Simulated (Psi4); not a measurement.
# C3H8O2 (2-methoxyethanol) at B3LYP/6-31G(d) (Cartesian functions)

What is the energy change on altering one bond length of C3H8O2 (2-methoxyethanol) at B3LYP/6-31G* (Cartesian functions)? 

The results are computed with Psi4 1.11.

## 1. The molecule

C3H8O2: 13 atoms, total charge 0, spin state singlet. SMILES: `COCCO`. Geometry: relaxed at PBE0-D4/def2-TZVP. This is one conformer, not always the lowest.

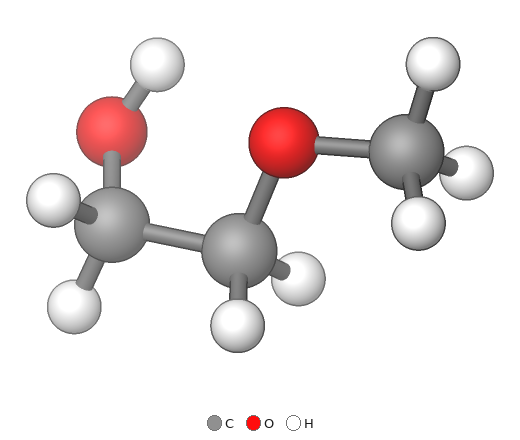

The structure, seen from a chosen angle (carbon grey, oxygen red, hydrogen white).

## 2. Energy and forces at B3LYP/6-31G(d) (Cartesian functions)

File c3h8o2.xyz:

```xyz
13
C3H8O2
C      1.859870     0.301110     0.541420
O      0.471410     0.165640     0.667320
C     -0.129670    -0.401870    -0.471200
C     -1.621250    -0.366770    -0.257380
O     -2.094040     0.949470    -0.106230
H      2.347060    -0.673870     0.403880
H      2.232680     0.755230     1.459700
H      2.125030     0.943970    -0.309000
H      0.135050     0.179330    -1.367270
H      0.213720    -1.437560    -0.617840
H     -2.126230    -0.795040    -1.126450
H     -1.873050    -0.981630     0.618320
H     -1.540560     1.362010     0.564740
```

File calc.py:

```python
import psi4

psi4.set_memory(2200000000)
psi4.set_num_threads(1)
psi4.core.set_output_file('c3h8o2.out', False)

with open('c3h8o2.xyz') as f:
    atoms = ''.join(f.readlines()[2:])
mol = psi4.geometry('0 1\n' + atoms + 'symmetry c1\nno_reorient\nno_com')

psi4.set_options(dict(puream=False, e_convergence=1e-09, d_convergence=1e-08, scf_type='pk', dft_radial_points=99, dft_spherical_points=590))

result, w = psi4.gradient('b3lyp/6-31G*', molecule=mol, return_wfn=True)
print('gradient / Eh bohr^-1')
print(result.np.round(6))
print(f'energy = {w.energy():.10f} Eh')
```

Launch:

```sh
python calc.py
```

c3h8o2.out:

```text
[...]
  Running in c1 symmetry.
[...]
  Nuclear repulsion =  194.033871838008366
[...]
  Multiplicity = 1
[...]
  Nalpha       = 21
  Nbeta        = 21
[...]
    Number of basis functions: 91
[...]
   @RKS iter   1:  -269.25434188025270   -3.23265e-01   8.76683e-03 ADIIS/DIIS
[...]
   @RKS iter  11:  -269.55036774244024   -7.16227e-12   6.75763e-09 DIIS
[...]
    Orbital Energies [Eh]
    ---------------------
    Doubly Occupied:
       1A    -19.157190     2A    -19.132849     3A    -10.232155
       4A    -10.230594     5A    -10.225095     6A     -1.049273
       7A     -1.009951     8A     -0.756586     9A     -0.677859
      10A     -0.609547    11A     -0.513153    12A     -0.494401
      13A     -0.486121    14A     -0.452611    15A     -0.414553
      16A     -0.410726    17A     -0.380652    18A     -0.331629
      19A     -0.322364    20A     -0.264888    21A     -0.260370
[...]
  @RKS Final Energy:  -269.55036774244024
   => Energetics <=
    Nuclear Repulsion Energy =            194.0338718380083662
    One-Electron Energy =                -751.1346218627772942
    Two-Electron Energy =                 317.0738484190985673
    DFT Exchange-Correlation Energy =     -29.5234661367699225
    Empirical Dispersion Energy =           0.0000000000000000
    VV10 Nonlocal Energy =                  0.0000000000000000
    Total Energy =                       -269.5503677424402440
[...]
 Multipole Moments:
 ------------------------------------------------------------------------------------
     Multipole            Electronic (a.u.)      Nuclear  (a.u.)        Total (a.u.)
 ------------------------------------------------------------------------------------
 L = 1.  Multiply by 2.5417464519 to convert [e a0] to [Debye]
 Dipole X            :         21.2737989          -20.4348180            0.8389809
 Dipole Y            :        -10.6728317           10.3332870           -0.3395447
 Dipole Z            :         -5.6896478            5.6537582           -0.0358896
 Magnitude           :                                                    0.9057967
[...]
  -Total Gradient:
     Atom            X                  Y                   Z
    ------   -----------------  -----------------  -----------------
       1       -0.004905935369    -0.000740225297     0.000001728795
       2        0.004030858842    -0.002677235174    -0.006998290536
       3       -0.002129548103     0.003136688917     0.005150678528
       4        0.003317376438     0.003108944776    -0.001202783519
       5        0.008164258742    -0.004065470669     0.006160050873
       6       -0.001574640055     0.001711864474     0.000357971327
       7       -0.000668778421    -0.000920450957    -0.001904014923
       8       -0.001320186704    -0.001225982964     0.001664063913
       9       -0.000202055019    -0.000398842081     0.001884368887
      10       -0.001111260804     0.001856298431     0.000969834763
      11        0.001348150914     0.000642630220     0.001286907664
      12        0.000386522315     0.002103939862    -0.001453436274
[...]
```

Standard output:

```text
gradient / Eh bohr^-1
[[-4.906e-03 -7.400e-04  2.000e-06]
 [ 4.031e-03 -2.677e-03 -6.998e-03]
 [-2.130e-03  3.137e-03  5.151e-03]
 [ 3.317e-03  3.109e-03 -1.203e-03]
 [ 8.164e-03 -4.065e-03  6.160e-03]
 [-1.575e-03  1.712e-03  3.580e-04]
 [-6.690e-04 -9.200e-04 -1.904e-03]
 [-1.320e-03 -1.226e-03  1.664e-03]
 [-2.020e-04 -3.990e-04  1.884e-03]
 [-1.111e-03  1.856e-03  9.700e-04]
 [ 1.348e-03  6.430e-04  1.287e-03]
 [ 3.870e-04  2.104e-03 -1.453e-03]
 [-5.341e-03 -2.535e-03 -5.917e-03]]
energy = -269.5503677424 Eh
```

It took 22 s on 1 thread of Intel Xeon 6975P-C (Granite Rapids), shared host; peak memory 1.2 GiB.

## 3. The distorted shape: the energy at B3LYP/6-31G(d) (Cartesian functions)

File c3h8o2.py:

```python
import psi4

psi4.set_memory('2200 MB')
psi4.set_num_threads(1)
psi4.set_output_file('psi4.out', False)

geom = psi4.geometry("""
0 1
C      1.583131     0.094841     0.205937
O      0.194671    -0.040629     0.331837
C     -0.406409    -0.608139    -0.806683
C     -1.897989    -0.573039    -0.592863
O     -2.370779     0.743201    -0.441713
H      2.070321    -0.880139     0.068397
H      1.955941     0.548961     1.124217
H      1.848291     0.737701    -0.644483
H     -0.141689    -0.026939    -1.702753
H     -0.063019    -1.643829    -0.953323
H     -2.402969    -1.001309    -1.461933
H     -2.149789    -1.187899     0.282837
H     -1.540560     1.362010     0.564740
symmetry c1
no_reorient
no_com
""")

psi4.set_options({
    'basis': '6-31G*',
    'reference': 'rks',
    'puream': False,
    'e_convergence': 1e-09,
    'd_convergence': 1e-08,
    'scf_type': 'pk',
    'dft_radial_points': 99,
    'dft_spherical_points': 590,
})

energy_value, wavefunction = psi4.energy("b3lyp", return_wfn=True)
print(f'b3lyp energy: {energy_value:.10f} Eh')
for k, v in sorted(psi4.core.scalar_variables().items()):
    print(f'{k:45s} {v:18.10f}')
```

Launch:

```sh
python c3h8o2.py
```

psi4.out:

```text
[...]
  Running in c1 symmetry.
[...]
  Nuclear repulsion =  192.298314580776633
[...]
  Multiplicity = 1
[...]
  Nalpha       = 21
  Nbeta        = 21
[...]
    Number of basis functions: 91
[...]
   @RKS iter   1:  -269.12067499991542   -3.99295e-01   9.14219e-03 ADIIS/DIIS
[...]
   @RKS iter  13:  -269.47281011706309   -1.25056e-12   5.17818e-09 DIIS
[...]
    Orbital Energies [Eh]
    ---------------------
    Doubly Occupied:
       1A    -19.160819     2A    -19.152130     3A    -10.234039
       4A    -10.230880     5A    -10.222835     6A     -1.049548
       7A     -0.964901     8A     -0.750488     9A     -0.672136
      10A     -0.596014    11A     -0.504799    12A     -0.489376
      13A     -0.473751    14A     -0.439544    15A     -0.407377
      16A     -0.399640    17A     -0.378669    18A     -0.333462
      19A     -0.303833    20A     -0.265683    21A     -0.248717
[...]
  @RKS Final Energy:  -269.47281011706309
   => Energetics <=
    Nuclear Repulsion Energy =            192.2983145807766334
    One-Electron Energy =                -747.8558336029428801
    Two-Electron Energy =                 315.4917293798115452
    DFT Exchange-Correlation Energy =     -29.4070204747084141
    Empirical Dispersion Energy =           0.0000000000000000
    VV10 Nonlocal Energy =                  0.0000000000000000
    Total Energy =                       -269.4728101170631476
[...]
 Multipole Moments:
 ------------------------------------------------------------------------------------
     Multipole            Electronic (a.u.)      Nuclear  (a.u.)        Total (a.u.)
 ------------------------------------------------------------------------------------
 L = 1.  Multiply by 2.5417464519 to convert [e a0] to [Debye]
 Dipole X            :         42.7977318          -41.8762157            0.9215162
 Dipole Y            :          5.2816273           -5.6481816           -0.3665543
 Dipole Z            :         20.3160545          -20.3390524           -0.0229979
 Magnitude           :                                                    0.9920096
[...]
```

On the terminal:

```text
b3lyp energy: -269.4728101171 Eh
CURRENT ENERGY                                   -269.4728101171
CURRENT REFERENCE ENERGY                         -269.4728101171
DD SOLVATION ENERGY                                 0.0000000000
DFT FUNCTIONAL TOTAL ENERGY                      -269.4728101171
DFT TOTAL ENERGY                                 -269.4728101171
DFT VV10 ENERGY                                     0.0000000000
DFT XC ENERGY                                     -29.4070204747
GRID ELECTRONS ALPHA                               21.0000009778
GRID ELECTRONS BETA                                21.0000009778
GRID ELECTRONS TOTAL                               42.0000019556
NUCLEAR REPULSION ENERGY                          192.2983145808
ONE-ELECTRON ENERGY                              -747.8558336029
PCM POLARIZATION ENERGY                             0.0000000000
PE ENERGY                                           0.0000000000
SCF ITERATION ENERGY                             -269.4728101171
SCF ITERATIONS                                     13.0000000000
SCF TOTAL ENERGY                                 -269.4728101171
TWO-ELECTRON ENERGY                               315.4917293798
XC GRID RADIAL POINTS                              99.0000000000
XC GRID SPHERICAL POINTS                          590.0000000000
XC GRID TOTAL POINTS                           708495.0000000000
```

It took 20 s on 1 thread of Intel Xeon 6975P-C (Granite Rapids), shared host; peak memory 1.2 GiB.

## 4. Summary of results

At B3LYP/6-31G* (Cartesian functions):

| quantity | value |
| --- | --- |
| first shape: total energy | -269.55037 Eh |
| first shape: dipole moment | 2.30 D |
| first shape: HOMO energy | -7.09 eV |
| first shape: LUMO energy | 2.29 eV |
| first shape: HOMO–LUMO gap | 9.37 eV |
| first shape: largest force on an atom | 0.566 eV/Å |
| distorted shape: total energy | -269.47281 Eh |
| distorted shape: dipole moment | 2.52 D |
| distorted shape: HOMO energy | -6.77 eV |
| distorted shape: LUMO energy | -1.00 eV |
| distorted shape: HOMO–LUMO gap | 5.77 eV |
| energy change with the O5–H13 bond stretched from 0.963 to 1.444 Å | 2.110 eV |

**Reading.** With the O5–H13 bond stretched from 0.963 to 1.444 Å the energy rises by 2.11 eV (204 kJ/mol). The first shape isn't relaxed at this level, so the change isn't measured from a minimum. The largest force (first shape) is 0.57 eV/Å: the shape isn't a stationary point for this species at this level.
